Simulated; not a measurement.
# Honeycomb CdO monolayer: how its atoms lie

Honeycomb CdO monolayer; a = 3.658 Å in the plane. Cell and atoms were relaxed with PBE with D3(BJ) dispersion.

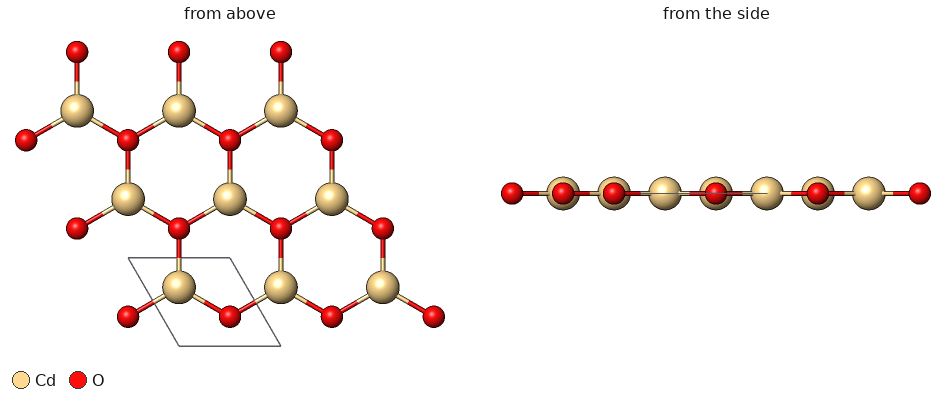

All atoms lie in one plane. Each Cd has three O neighbours, 2.11 Å away, in a flat triangle.

Run time: 48 s on 2 threads of Intel Xeon at 2.50GHz (Skylake/Cascade Lake), shared host (cell relaxation, PBE-D3(BJ), CdO, 2 atoms, k-mesh 12×12×1, cutoff 420 eV).
